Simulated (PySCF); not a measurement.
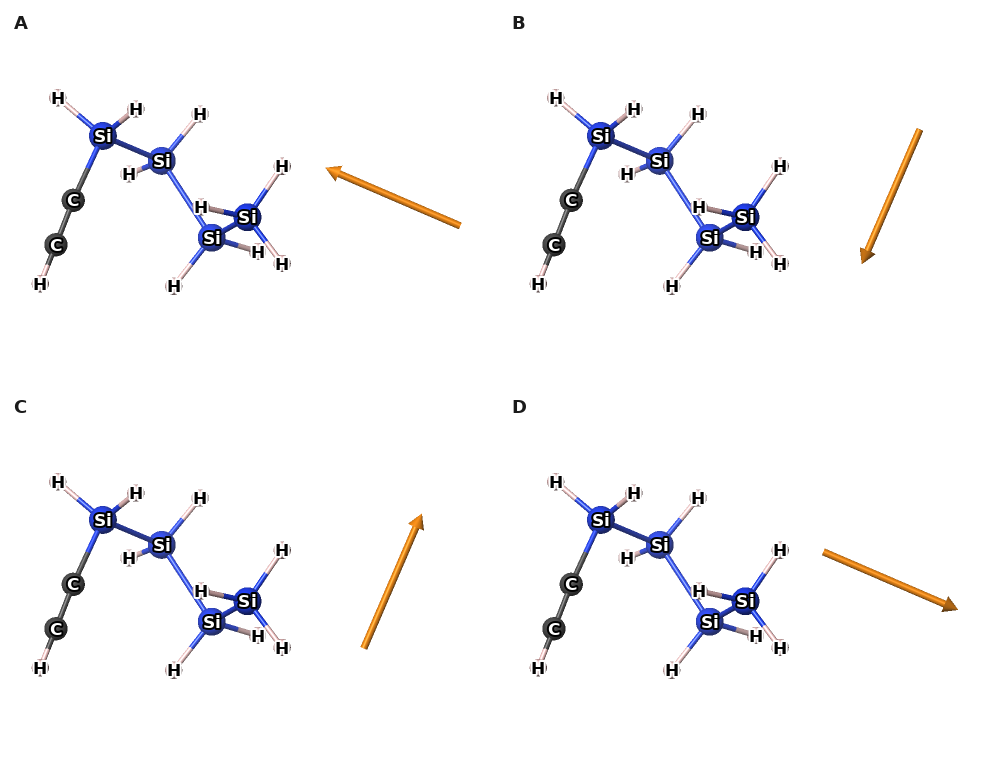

The same molecule four times, each with an arrow. The computed structure is the end point of a PBE0-D3(BJ)/def2-SVP optimisation. No frequency run is at hand to confirm it as a minimum. Level of theory: HF/pcSseg-1, gas phase (PySCF 2.14.0).

### Which arrow points along the dipole moment, from the negative to the positive end?

B. The dipole moment is 0.63 D.

The HF/pcSseg-1 NMR shielding run behind this (16 atoms in its input) took 12 s of wall time on one thread (processor not recorded).
